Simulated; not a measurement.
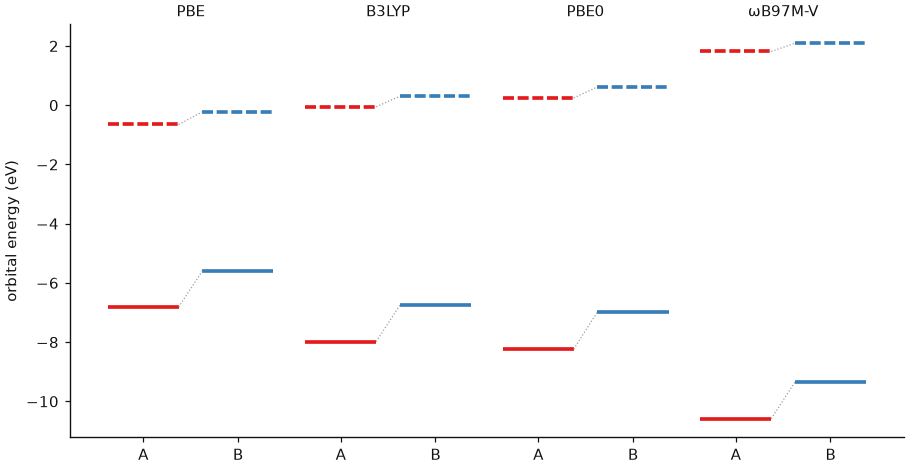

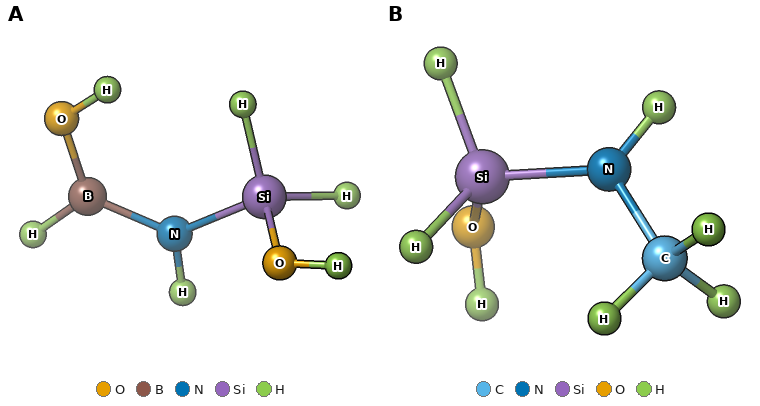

One change: A, BSiNH₆O₂ (SMILES OBN[SiH2]O), becomes B, CH₇NOSi (SMILES CN[SiH2]O). BH₂O (bound through B) on N is replaced by CH₃. HOMO (solid) and LUMO (dashed) computed in def2-TZVPP at PBE0-D4/def2-TZVP geometries, both minima by their frequencies, gas phase. Empty levels above zero depend strongly on the basis.

What does the change do to HOMO and LUMO?

PBE: the HOMO rises by 1.22 eV, the LUMO rises by 0.43 eV, and the separation goes from 6.16 to 5.37 eV. B3LYP: the HOMO rises by 1.23 eV, the LUMO rises by 0.35 eV, and the separation goes from 7.93 to 7.05 eV. PBE0: the HOMO rises by 1.25 eV, the LUMO rises by 0.37 eV, and the separation goes from 8.48 to 7.60 eV. ωB97M-V: the HOMO rises by 1.23 eV, the LUMO rises by 0.28 eV, and the separation goes from 12.40 to 11.44 eV.

Do the functionals agree on the effect?

They agree on the direction for both levels; the HOMO shift lies between 1.22 and 1.25 eV and the LUMO shift between 0.28 and 0.43 eV, while the separations themselves differ by up to 6.2 eV between functionals.

Caveats: one conformer of each flexible molecule.
